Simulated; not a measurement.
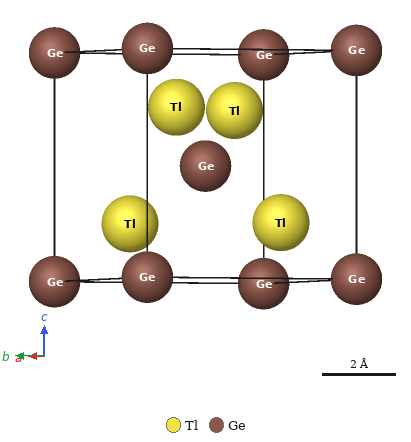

Figure 1. The input geometry (spheres-only view of the cell of the calculation, seen at an oblique angle).

## Geometry relaxation of Tl2Ge (part 1 of 2)

System: Tl2Ge (6 atoms in the cell).
Method: DFT, PBE, dispersion d4, plane waves, PAW, no spin polarisation.

The structure was made by swapping elements on the sites of another compound; it need not be a known phase.

## What the program printed
```
scf.n_extra_bands = 2 over 40 filled bands (N_el = 80.0): the run solves 42 bands
Engine: dft, aarch64-unknown-linux-gnu
Pseudopotentials: kind: paw
Pseudopotential: Tl, paw, valence charge 13, recommended cutoff 420 eV (normal), Tl.paw
Pseudopotential: Ge, paw, valence charge 14, recommended cutoff 420 eV (normal), Ge.paw
Functional definition: PBE
  parameter kappa = 0.804
  parameter beta = 0.06672455060314922
  exchange = pbe_x(kappa = kappa, mu = beta*pi^2/3)
  correlation = pbe_c(beta = beta)
Crystal: 6 atoms, lattice volume = 250.673 Å³
Basis set: ecut = 420 eV, 4945 PW (Γ), exchange–correlation on 90×90×90 points (8 copies of the dense FFT grid, shifted against one another)
Bands: 42, of which v1, the nominal top of the filled ones, is band 40 counted from 1 (39 counted from 0)
Symmetry: 48 space group operations
Space group: Pn-3m (ITA 224), of the structure as read, at distance tolerance 6.3e-5 Å
k-points: 20 of 216
Non-local potential: Tl, projectors of the file, l = 0: 2, l = 1: 2, l = 2: 2, l = 3: 1
Non-local potential: Ge, projectors of the file, l = 0: 2, l = 1: 2, l = 2: 3, l = 3: 1
PAW form: soft (Blöchl's): semilocal exchange-correlation on the pseudo side does not see the compensation charge
PAW one-centre angular grid: Tl, 590 points (default); XC on 64 Gauss nodes
PAW one-centre angular grid: Ge, 590 points (default); XC on 64 Gauss nodes
Initial density: superposition of atomic densities (neutral atoms: chi_scale 0, normalization atom), corrected by the library's trained network
Initial wavefunctions: pseudopotential atomic-orbital guess
Functional: x = pbe(κ = 0.804, μ = 0.2195149727645171), c = pbe(β = 0.06672455060314922)
SCF iter   1: F=—  HF=-54364.928848 eV  |F-HF|=—  |Δ(HF+E_count)|=         —  Δρ=2.01e-3  dr2=3.58e-2  ethr=1.77e-3  ⟨swp⟩=5.7  Hψ=3443  notcnv=0
preconditioner: auto → LDOS  [metal: Δε(μ)=0.003 eV  Ē_g=9.836 eV  σ=0.100 eV  W_gap=0.02  n_scr=56 (ndim 8)  ℏωp=18.2 eV  f_vac=0.081  D(μ)=6.71/eV (n_scr^D=32)  β→1.0]
SCF iter   2: F=—  HF=-54364.926240 eV  |F-HF|=—  |Δ(HF+E_count)|=   2.61e-3  Δρ=8.74e-4  dr2=5.24e-3  ethr=4.48e-5  ⟨swp⟩=2.0  Hψ=1199  notcnv=0
SCF iter   3: F=—  HF=-54364.926696 eV  |F-HF|=—  |Δ(HF+E_count)|=   4.56e-4  Δρ=6.87e-4  dr2=1.09e-3  ethr=6.54e-6  ⟨swp⟩=2.0  Hψ=1647  notcnv=0
SCF iter   4: F=—  HF=-54364.926133 eV  |F-HF|=—  |Δ(HF+E_count)|=   5.63e-4  Δρ=9.03e-5  dr2=4.39e-5  ethr=1.36e-6  ⟨swp⟩=2.0  Hψ=1640  notcnv=0
SCF iter   5: F=—  HF=-54364.926093 eV  |F-HF|=—  |Δ(HF+E_count)|=   4.03e-5  Δρ=3.81e-5  dr2=4.15e-6  ethr=5.49e-8  ⟨swp⟩=2.0  Hψ=1651  notcnv=0
SCF iter   6: F=—  HF=-54364.926093 eV  |F-HF|=—  |Δ(HF+E_count)|=   1.38e-7  Δρ=1.50e-5  dr2=6.59e-7  ethr=5.19e-9  ⟨swp⟩=2.0  Hψ=1645  notcnv=0
SCF iter   7: F=-54364.926093 eV  HF=-54364.926093 eV  |F-HF|=1.67e-8  |Δ(HF+E_count)|=   5.86e-7  Δρ=3.37e-6  dr2=4.19e-8  ethr=1.25e-10  ⟨swp⟩=3.1  Hψ=3579  notcnv=0
SCF 1 converged in 7 iterations: F = -54364.926093 eV  dr2 = 4.19e-8
  greatest PAW one-centre occupation: 0.998 electrons in one spin orbital (limit 2), on the Ge atom at site 5 (counted from 0), in its partial waves of l = 2
relax step   1: F+E_penalty+E_count = -54364.92609324 eV  Δ(F+E_penalty+E_count) = +0.000e0 eV  max|allowed force component| = 2.891e-19 eV/Å  Δτ_max = 0.0000 Å  P = -0.730 GPa  Ω = 250.673 Å³  (7 SCF iters, dr2 threshold 1.00e-7 eV, accepted)
Crystal: 6 atoms, lattice volume = 243.001 Å³
Basis set: ecut = 420 eV, 4729 PW (Γ), exchange–correlation on 90×90×90 points (8 copies of the dense FFT grid, shifted against one another)
Initial density: handed on by an earlier stage of this run
Initial wavefunctions: those handed on with the density
iter 1 solved again at ethr=9.97e-7 eV; its pass at ethr=3.10e-3 eV (dr2=7.98e-4 eV) is discarded
SCF iter   1: F=—  HF=-54364.953679 eV  |F-HF|=—  |Δ(HF+E_count)|=         —  Δρ=6.97e-4  dr2=1.04e-3  ethr=9.97e-7  ⟨swp⟩=2.2  Hψ=4792  notcnv=0
preconditioner: auto → LDOS  [metal: Δε(μ)=0.018 eV  Ē_g=9.865 eV  σ=0.100 eV  W_gap=0.10  n_scr=56 (ndim 8)  ℏωp=18.5 eV  f_vac=0.025  D(μ)=6.60/eV (n_scr^D=32)  β→1.0]
SCF iter   2: F=—  HF=-54364.953695 eV  |F-HF|=—  |Δ(HF+E_count)|=   1.62e-5  Δρ=3.99e-4  dr2=3.30e-4  ethr=9.97e-7  ⟨swp⟩=2.0  Hψ=1645  notcnv=0
SCF iter   3: F=—  HF=-54364.953515 eV  |F-HF|=—  |Δ(HF+E_count)|=   1.81e-4  Δρ=9.29e-5  dr2=2.60e-5  ethr=4.12e-7  ⟨swp⟩=2.0  Hψ=1645  notcnv=0
SCF iter   4: F=—  HF=-54364.953508 eV  |F-HF|=—  |Δ(HF+E_count)|=   6.79e-6  Δρ=3.17e-5  dr2=3.30e-6  ethr=3.25e-8  ⟨swp⟩=2.0  Hψ=1636  notcnv=0
SCF iter   5: F=—  HF=-54364.953508 eV  |F-HF|=—  |Δ(HF+E_count)|=   2.81e-7  Δρ=1.21e-5  dr2=8.28e-7  ethr=7.50e-10  ⟨swp⟩=5.0  Hψ=3565  notcnv=0
SCF iter   6: F=-54364.953509 eV  HF=-54364.953509 eV  |F-HF|=8.08e-9  |Δ(HF+E_count)|=   2.25e-7  Δρ=3.26e-6  dr2=7.29e-8  ethr=7.50e-10  ⟨swp⟩=4.0  Hψ=3145  notcnv=0
SCF 2 converged in 6 iterations: F = -54364.953509 eV  dr2 = 7.29e-8
relax step   2: F+E_penalty+E_count = -54364.95350850 eV  Δ(F+E_penalty+E_count) = -2.742e-2 eV  max|allowed force component| = 1.272e-17 eV/Å  Δτ_max = 0.0000 Å  P = -0.347 GPa  Ω = 243.001 Å³  energy of the carried Pulay correction = +1.246e-3 eV  (6 SCF iters, dr2 threshold 6.00e-7 eV, accepted)
Crystal: 6 atoms, lattice volume = 236.453 Å³
Basis set: ecut = 420 eV, 4625 PW (Γ), exchange–correlation on 90×90×90 points (8 copies of the dense FFT grid, shifted against one another)
iter 1 solved again at ethr=8.34e-7 eV; its pass at ethr=3.10e-3 eV (dr2=6.68e-4 eV) is discarded
SCF iter   1: F=—  HF=-54364.960779 eV  |F-HF|=—  |Δ(HF+E_count)|=         —  Δρ=6.47e-4  dr2=8.62e-4  ethr=8.34e-7  ⟨swp⟩=2.5  Hψ=4837  notcnv=0
preconditioner: auto → LDOS  [metal: Δε(μ)=0.010 eV  Ē_g=9.896 eV  σ=0.100 eV  W_gap=0.05  n_scr=56 (ndim 8)  ℏωp=18.7 eV  f_vac=0.019  D(μ)=6.63/eV (n_scr^D=32)  β→1.0]
SCF iter   2: F=—  HF=-54364.960798 eV  |F-HF|=—  |Δ(HF+E_count)|=   1.86e-5  Δρ=3.73e-4  dr2=2.83e-4  ethr=8.34e-7  ⟨swp⟩=2.0  Hψ=1646  notcnv=0
SCF iter   3: F=—  HF=-54364.960640 eV  |F-HF|=—  |Δ(HF+E_count)|=   1.58e-4  Δρ=8.47e-5  dr2=2.08e-5  ethr=3.54e-7  ⟨swp⟩=2.0  Hψ=1645  notcnv=0
SCF iter   4: F=—  HF=-54364.960635 eV  |F-HF|=—  |Δ(HF+E_count)|=   4.85e-6  Δρ=2.88e-5  dr2=2.58e-6  ethr=2.59e-8  ⟨swp⟩=2.0  Hψ=1635  notcnv=0
SCF iter   5: F=—  HF=-54364.960635 eV  |F-HF|=—  |Δ(HF+E_count)|=   2.85e-7  Δρ=1.11e-5  dr2=6.42e-7  ethr=3.23e-9  ⟨swp⟩=2.0  Hψ=1643  notcnv=0
SCF iter   6: F=-54364.960635 eV  HF=-54364.960635 eV  |F-HF|=2.47e-9  |Δ(HF+E_count)|=   2.06e-7  Δρ=3.09e-6  dr2=6.29e-8  ethr=3.75e-10  ⟨swp⟩=4.1  Hψ=3166  notcnv=0
SCF 3 converged in 6 iterations: F = -54364.960635 eV  dr2 = 6.29e-8
relax step   3: F+E_penalty+E_count = -54364.96063527 eV  Δ(F+E_penalty+E_count) = -7.127e-3 eV  max|allowed force component| = 1.927e-17 eV/Å  Δτ_max = 0.0000 Å  P = +0.066 GPa  Ω = 236.453 Å³  energy of the carried Pulay correction = +2.341e-3 eV  (6 SCF iters, dr2 threshold 3.00e-7 eV, accepted)
Crystal: 6 atoms, lattice volume = 237.366 Å³
Basis set: ecut = 420 eV, 4697 PW (Γ), exchange–correlation on 90×90×90 points (8 copies of the dense FFT grid, shifted against one another)
iter 1 solved again at ethr=1.68e-8 eV; its pass at ethr=3.10e-3 eV (dr2=1.35e-5 eV) is discarded
SCF iter   1: F=—  HF=-54364.960732 eV  |F-HF|=—  |Δ(HF+E_count)|=         —  Δρ=9.33e-5  dr2=1.78e-5  ethr=1.68e-8  ⟨swp⟩=3.0  Hψ=4352  notcnv=0
preconditioner: auto → LDOS  [metal: Δε(μ)=0.011 eV  Ē_g=9.910 eV  σ=0.100 eV  W_gap=0.06  n_scr=56 (ndim 8)  ℏωp=18.7 eV  f_vac=0.022  D(μ)=6.63/eV (n_scr^D=32)  β→1.0]
SCF iter   2: F=—  HF=-54364.960721 eV  |F-HF|=—  |Δ(HF+E_count)|=   1.02e-5  Δρ=5.31e-5  dr2=5.76e-6  ethr=1.68e-8  ⟨swp⟩=2.0  Hψ=1646  notcnv=0
SCF iter   3: F=—  HF=-54364.960675 eV  |F-HF|=—  |Δ(HF+E_count)|=   4.63e-5  Δρ=1.19e-5  dr2=3.89e-7  ethr=7.20e-9  ⟨swp⟩=2.0  Hψ=1645  notcnv=0
SCF iter   4: F=—  HF=-54364.960675 eV  |F-HF|=—  |Δ(HF+E_count)|=   1.12e-7  Δρ=3.81e-6  dr2=4.09e-8  ethr=4.86e-10  ⟨swp⟩=2.0  Hψ=1635  notcnv=0
SCF iter   5: F=-54364.960675 eV  HF=-54364.960675 eV  |F-HF|=1.65e-9  |Δ(HF+E_count)|=  5.09e-10  Δρ=1.28e-6  dr2=7.62e-9  ethr=1.34e-11  ⟨swp⟩=4.1  Hψ=3139  notcnv=0
SCF 4 converged in 5 iterations: F = -54364.960675 eV  dr2 = 7.62e-9
relax step   4: F+E_penalty+E_count = -54364.96067498 eV  Δ(F+E_penalty+E_count) = -3.971e-5 eV  max|allowed force component| = 3.469e-17 eV/Å  Δτ_max = 0.0000 Å  P = +0.003 GPa  Ω = 237.366 Å³  energy of the carried Pulay correction = +2.186e-3 eV  (5 SCF iters, dr2 threshold 1.07e-8 eV, accepted)
Initial wavefunctions: pseudopotential atomic-orbital guess (no wavefunctions were taken with the density)
iter 1 solved again at ethr=4.02e-8 eV; its pass at ethr=3.10e-3 eV (dr2=3.21e-5 eV) is discarded
SCF iter   1: F=—  HF=-54364.958490 eV  |F-HF|=—  |Δ(HF+E_count)|=         —  Δρ=6.87e-5  dr2=2.05e-6  ethr=4.02e-8  ⟨swp⟩=3.1  Hψ=6209  notcnv=0
preconditioner: auto → LDOS  [metal: Δε(μ)=0.011 eV  Ē_g=9.909 eV  σ=0.100 eV  W_gap=0.06  n_scr=56 (ndim 8)  ℏωp=18.7 eV  f_vac=0.022  D(μ)=6.63/eV (n_scr^D=32)  β→1.0]
SCF iter   2: F=—  HF=-54364.958442 eV  |F-HF|=—  |Δ(HF+E_count)|=   4.86e-5  Δρ=2.63e-5  dr2=1.17e-6  ethr=2.57e-9  ⟨swp⟩=2.0  Hψ=1645  notcnv=0
SCF iter   3: F=—  HF=-54364.958441 eV  |F-HF|=—  |Δ(HF+E_count)|=   8.55e-7  Δρ=5.53e-6  dr2=3.99e-8  ethr=1.46e-9  ⟨swp⟩=2.0  Hψ=1645  notcnv=0
SCF iter   4: F=—  HF=-54364.958441 eV  |F-HF|=—  |Δ(HF+E_count)|=   2.38e-8  Δρ=1.44e-6  dr2=4.28e-9  ethr=4.99e-11  ⟨swp⟩=2.0  Hψ=1646  notcnv=0
SCF iter   5: F=—  HF=-54364.958441 eV  |F-HF|=—  |Δ(HF+E_count)|=  5.82e-10  Δρ=3.26e-7  dr2=2.43e-10  ethr=5.35e-12  ⟨swp⟩=2.0  Hψ=1443  notcnv=0
SCF iter   6: F=-54364.958441 eV  HF=-54364.958441 eV  |F-HF|=2.91e-11  |Δ(HF+E_count)|=  2.55e-10  Δρ=7.83e-8  dr2=3.53e-11  ethr=1.00e-12  ⟨swp⟩=4.3  Hψ=2767  notcnv=0
SCF 5 converged in 6 iterations: F = -54364.958441 eV  dr2 = 3.53e-11
relax step   5: F+E_penalty+E_count = -54364.95844071 eV  Δ(F+E_penalty+E_count) = +2.234e-3 eV  max|allowed force component| = 3.469e-17 eV/Å  Δτ_max = 0.0000 Å  P = +0.002 GPa  Ω = 237.366 Å³  stress off target by 2.47e-3 GPa  SCF on the basis re-selected at this cell (its energy is not comparable with the rows above)  (6 SCF iters)
```

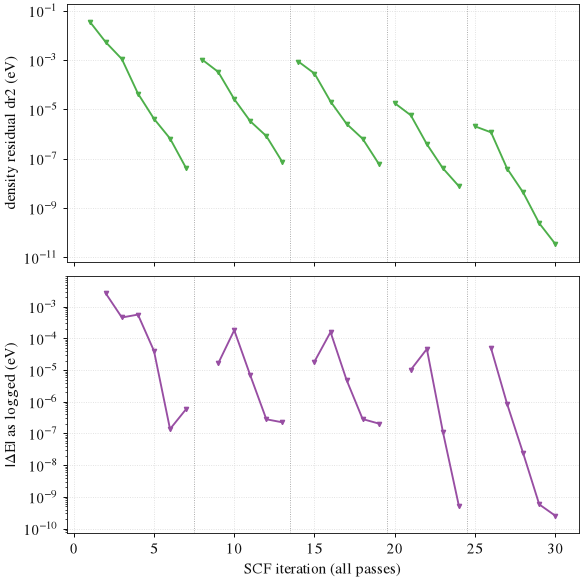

Figure 2. Convergence of the self-consistent field: density residual dr2 and size of the energy change against the SCF iteration. The dotted lines part the SCF passes of the relaxation: geometry steps, rejected trials and re-solves on a re-selected basis. The 5 passes take 5 to 7 iterations each, 30 in all.

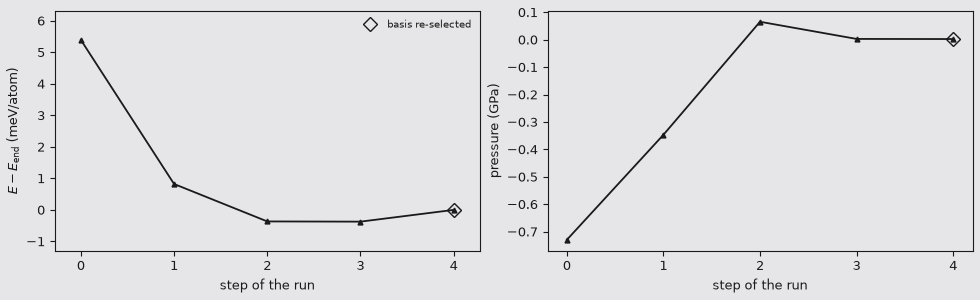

Figure 3. Progress of the relaxation, step by step (the first geometry is step 0 here and step 1 in the log).

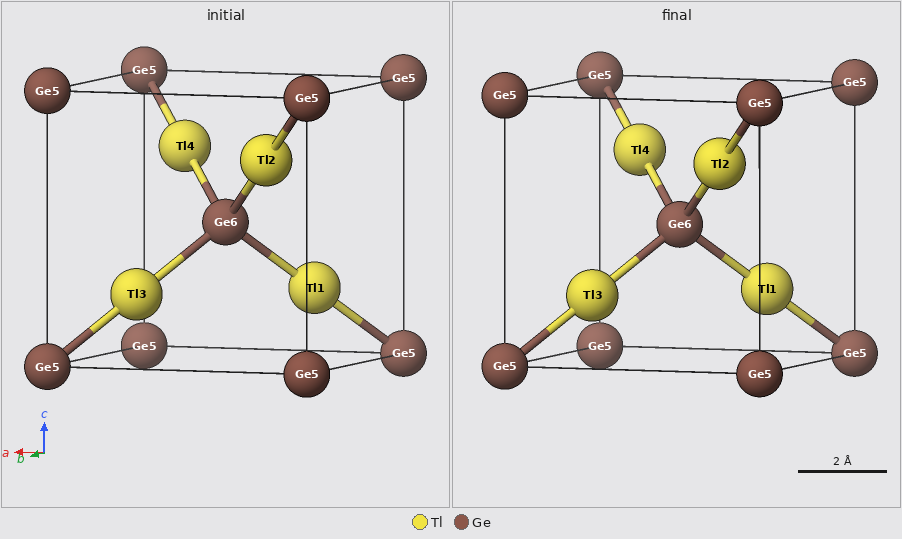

Figure 4. Before (left) and after (right) the relaxation, at one scale (ball-and-stick view of the cell of the calculation, seen at an oblique angle). The energy falls by 5.8 meV per atom in 3 geometry steps. All forces vanish by symmetry, so only the cell relaxes. Pressure: −0.73 GPa at the start and 0.00 GPa at the end. No atom moves by more than 0.005 Å relative to the cell. Cell: a = b = c 6.305 → 6.192 Å (−1.8 %). Volume −5.3 %. Among the contacts that change: Tl1–Ge5 2.730 → 2.681 Å. The space group stays Pn-3m (No. 224). A last SCF at the same geometry on a re-selected plane-wave basis shifts the energy by +0.4 meV per atom. (Atoms are counted from 1 in the order of the input.)

Timing: the run behind this (6 atoms in its input) needed 87 s (wall time) on one thread of Arm Neoverse V1, with a peak memory of 0.54 GiB. Launch command: `dft run input.yaml --threads 1 --pin off --max-ram 2560MiB --backend cpu --events-out ev --progress --plain --runs-dir out`. The host was shared, so the time is rough. The program was a development build.
